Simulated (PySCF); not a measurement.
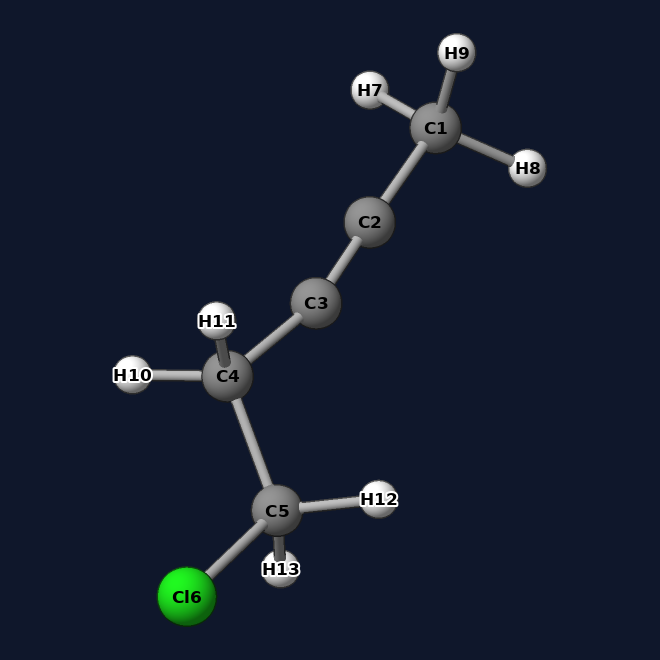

The questions are on isotropic NMR shieldings of the H atoms. Geometry: a distorted geometry made from a computed GFN2-xTB structure, not a minimum. Method: GIAO PBE0/pcSseg-1 NMR shielding, non-relativistic, gas phase (PySCF 2.14.0).

> Which H atom is the most shielded (lowest chemical shift)?

H7 (29.04 ppm).

> Which H atom is the least shielded (highest chemical shift)?

H12 (26.93 ppm).

> How wide is the range of H shifts?

2.11 ppm.

List the isotropic NMR shieldings of the H atoms.

```csv
atom,σ (ppm)
H7,29.04
H8,27.80
H9,28.98
H10,28.51
H11,28.25
H12,26.93
H13,27.76
```

Timing: the PBE0/pcSseg-1 NMR shielding run behind this (13 atoms in its input) took 13 s of wall time on one thread (processor not recorded).
